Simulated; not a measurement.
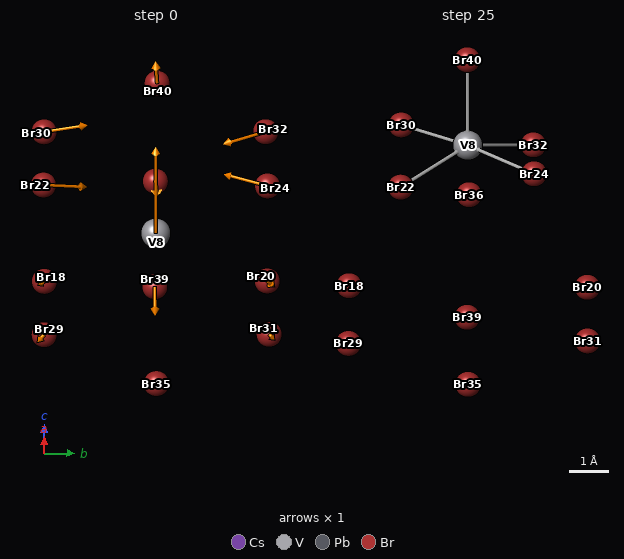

The structure of a defect cell of composition Cs7VPb8Br24 (cell charge +2) before (left) and after (right) a relaxation, at one scale. The orange arrows give the displacements, at their true length.

Style: ball-and-stick. Shown: the atoms within 5.0 Å of the atom that moves most (axes of the cell of the calculation (origin shifted)), from a free direction.

The atoms of the start lie slightly off their symmetric places, so part of the fall in energy undoes that.

Method: DFT, PBEsol, PAW, plane waves. Settings: plane-wave cutoff 420 eV; k-point mesh 1 × 1 × 1; mesh shifted by (0.25, 0.25, 0.25); collinear spin; atoms relaxed in a fixed cell; force threshold 0.03 eV/Å; at most 80 steps.

### What changed between the two?

V8 moves most: 2.45 Å along [1 0 1]. By element the largest moves are V 2.45 Å, Br 1.30 Å, Cs 0.65 Å, Pb 0.32 Å. The cell doesn't change. Some distances before and after: V8–Br40 4.165 → 2.391 Å, V8–Br22 4.142 → 2.429 Å, V8–Br32 4.130 → 2.430 Å, V8–Br24 4.154 → 2.544 Å. New bonds form, among them: V8–Br22 (4.14 → 2.43 Å), V8–Br24 (4.15 → 2.54 Å), V8–Br30 (4.17 → 2.57 Å), V8–Br32 (4.13 → 2.43 Å). Over 25 geometry steps the energy falls by 6.259 eV per cell of the calculation. The largest force component goes from 0.37 to 0.012 eV/Å. The run may lie on a higher electronic state than the lowest, so the end point isn't shown to be the ground-state structure. The run took 94 s on 1 × NVIDIA GB300 Max-Q with 8 threads of Arm Neoverse-V2, peak memory 2.4 GiB.

Limits of the set-up: the cell is charged, on a uniform background, and energies carry no finite-size correction.
